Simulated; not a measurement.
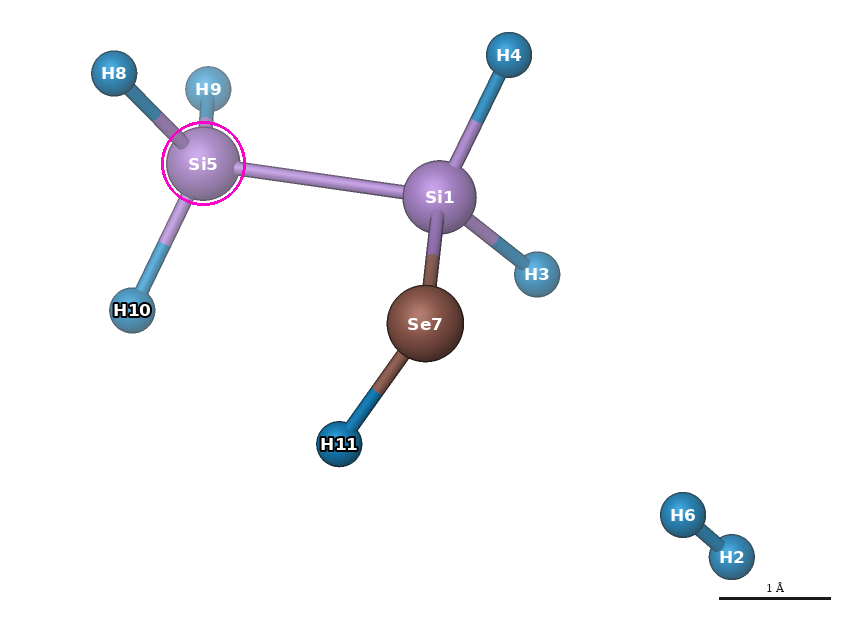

Orthographic view. Distant atoms are faded towards the background colour. Computed geometry: PBE0-D4/def2-TZVP optimisation.

### Name the neighbours of the circled atom.

The circled atom is Si5; it is bonded to Si1, H8, H9, H10.

### What is the shortest path along bonds from the circled atom to H11?

Si5–Si1–Se7–H11, 3 bonds; through space the two are 3.62 Å apart.

### Which atom is farthest from the viewer?

H9, 2.1 Å behind the mean position.

### Which atom is nearest the viewer?

Se7, 2.0 Å in front of the mean position.

The PBE0-D4/def2-TZVP run behind this (11 atoms in its input) took 44 s of wall time on 4 threads of Intel Xeon Platinum 8175M. The host was shared with other jobs. The program was a development build.
